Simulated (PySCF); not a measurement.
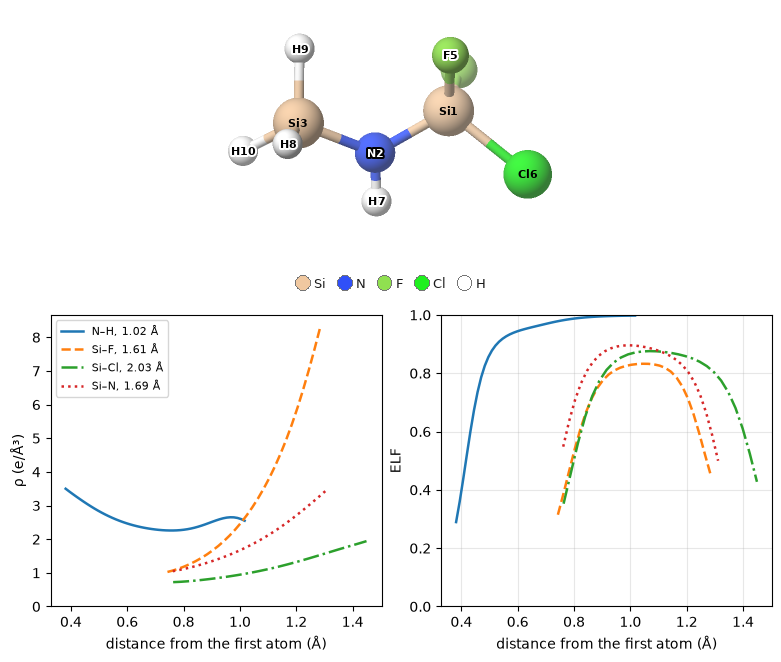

Figure 1: ClF2H4NSi2 (SMILES F[Si](F)(Cl)N[SiH3]). Electron density and electron localisation function along straight lines between neighbouring atoms. The curves leave out the atomic cores. The structure is drawn too.

Geometry: PBE0-D3(BJ)/def2-SVP.

Level of theory: PBE0/pcSseg-2, SCF density, gas phase, non-relativistic (PySCF).

```xyz
10

Si   -1.1203    0.1594    1.1216
N     0.0450    0.6601    0.0016
Si    1.0650   -0.3575   -1.0060
F    -2.5905   -0.0040    0.4962
F    -0.7328   -1.3012    1.6642
Cl   -1.2690    1.4707    2.6693
H     0.2211    1.6605   -0.0361
H     2.4105   -0.5783   -0.3973
H     0.3742   -1.6654   -1.1698
H     1.2462    0.3113   -2.3272
```

What can be read from the curves?

N–H (1.02 Å): ρ at the midpoint is about 2.8 e/Å³; the ELF climbs to about 1 towards the hydrogen, as it does in any bond to H: an ordinary covalent bond to hydrogen.
Si–F (1.61 Å): the density is about 1.2 e/Å³ at the midpoint; the ELF peaks at about 0.85 in the valence shell of F, 0.6 Å from its nucleus, and is about 0.55 at the midpoint.
Si–Cl (2.03 Å): the density is about 0.97 e/Å³ at the midpoint; the ELF peaks at about 0.90 between the atoms, as expected for a shared but strongly polarised pair.
Si–N (1.69 Å): ρ at the midpoint is about 1.2 e/Å³; the ELF peaks at about 0.90 between the atoms; a shared but strongly polarised pair.

Cost: the PBE0/pcSseg-2 NMR shielding run behind this (10 atoms in its input) needed 56 s of wall time on one thread of Arm Neoverse V1, with a peak memory of 1.1 GiB. The host was shared with other jobs.
